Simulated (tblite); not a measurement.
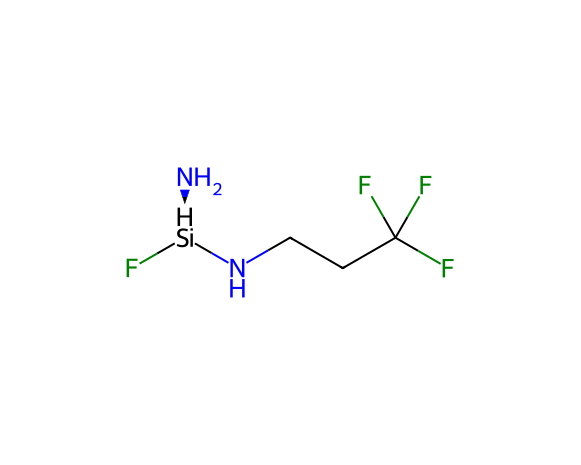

Source: calculation with tblite.

A structural formula.

### Give its SMILES.

N[Si@H](F)NCCC(F)(F)F

### What is the molecular formula?

C3H8F4N2Si.

### An optimisation with GFN2-xTB gave a structure of which point group?

C1.

Time and hardware: the GFN2-xTB harmonic vibrations run behind this took 0.75 s of wall time on one thread of Arm Neoverse V1. Shared host.
